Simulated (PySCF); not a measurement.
## Electronic structure of CH₁₁FN₂Si₃ in real space

The calculation's input:

```
{"job": {"kind": "nmr", "xc": "PBE0", "basis": "pcSseg-1"}, "charge": 0, "multiplicity": 1}
Si    -0.227253     1.061159     0.041347
C      1.472454     1.489756     0.644643
N     -1.297733     0.439233     1.243203
Si    -1.725700    -1.240590     1.428833
N     -0.184261    -0.114863    -1.220482
Si     1.145366    -0.908196    -2.024043
F     -0.891171     2.455401    -0.487500
H      1.991709     0.606711     1.046707
H      2.091192     1.927250    -0.152917
H      1.391426     2.230785     1.455055
H     -1.718649     1.090138     1.899205
H     -0.514739    -2.113720     1.504774
H     -2.502820    -1.365173     2.698659
H     -2.576385    -1.757691     0.309464
H     -1.105795    -0.387194    -1.559659
H      0.873572    -0.991272    -3.491001
H      1.375824    -2.299920    -1.524000
H      2.386184    -0.116087    -1.785723
```

Run with:

```sh
OMP_NUM_THREADS=1 python cluster_run.py task.json out
```

Geometry: PBE0-D3(BJ)/def2-SVP.

The calculation used PySCF, PBE0/pcSseg-1, SCF density, gas phase, non-relativistic.

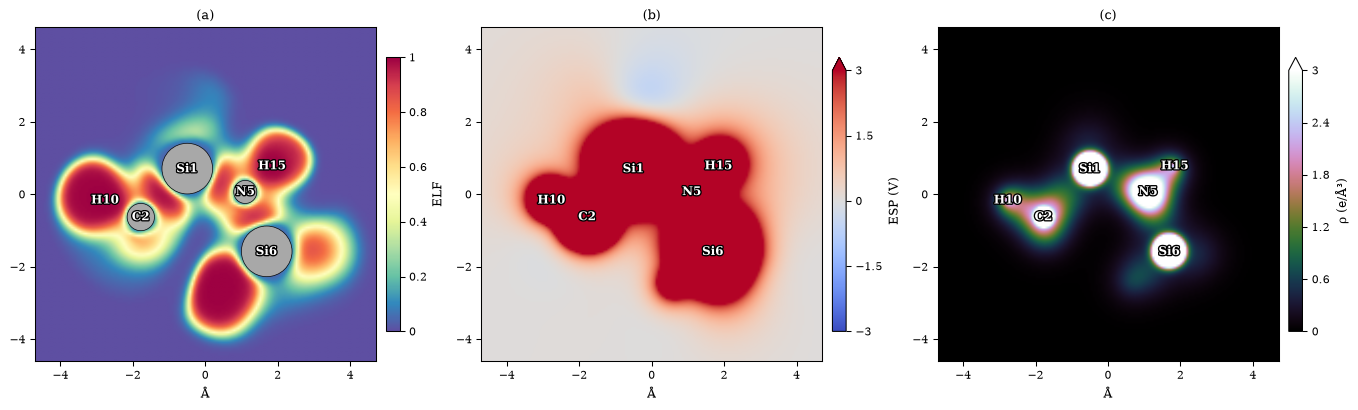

Figure 1. (a) electron localisation function; (b) molecular electrostatic potential; (c) total electron density on the plane of atoms Si1, C2 and H10. Grey discs cover the atomic cores in the ELF map.

**Describe what can be read from this map.**

The section cuts through Si, C, N and H sites. Si–N (1.73 Å): ρ at the midpoint is about 1.1 e/Å³; the ELF peaks at about 0.90 between the atoms, as expected for a polar covalent bond. C–Si (1.85 Å): ρ at the midpoint is about 1 e/Å³; the ELF peaks at about 0.95 between the atoms, as expected for a covalent bond. N–H (1.02 Å): ρ at the midpoint is about 2.7 e/Å³; the ELF climbs to about 1 towards the hydrogen, as it does in any bond to H: a covalent bond by its length. C–H (1.10 Å): ρ is about 1.9 e/Å³ halfway; the ELF climbs to about 1 towards the hydrogen: an ordinary covalent bond to hydrogen. In this plane, outside the dense part of the molecule, the potential is most negative (−0.5 V) near N3, which lies off the plane.

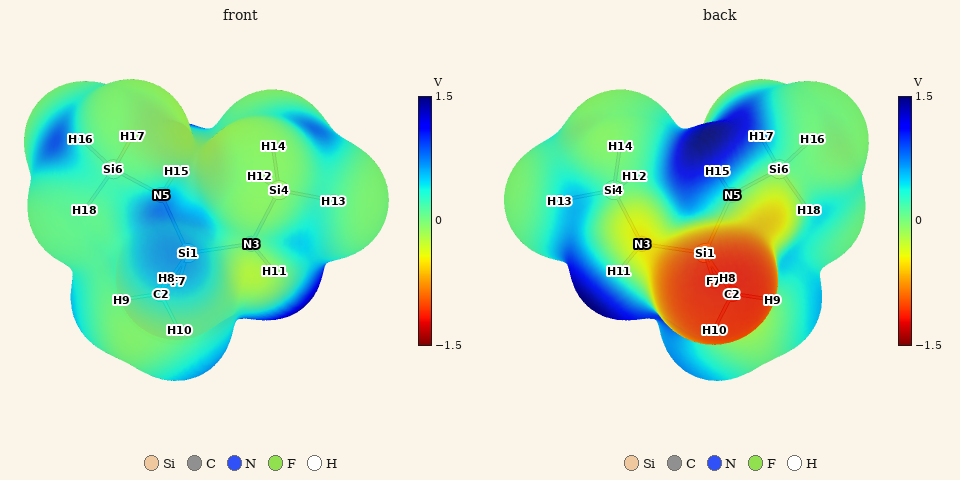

Figure 2. The electrostatic potential painted on the density surface at 0.001 e/bohr³, seen from the front and from behind; the colour scale runs from red (negative) to blue (positive).

**Which sites attract a positive test charge, and which a negative one?**

A positive charge is drawn to the negative regions and a negative charge to the positive ones. The most negative region (about −1.1 V) lies over F7, the most positive (about +1.5 V) over H11 and H15.

**How polar is the molecule by this calculation?**

Its dipole moment is 1.08 D.

Time and hardware: the PBE0/pcSseg-1 NMR shielding run behind this (18 atoms in its input) took 39 s of wall time on one thread of Arm Neoverse V1, with a peak memory of 0.99 GiB. The host was shared with other jobs.
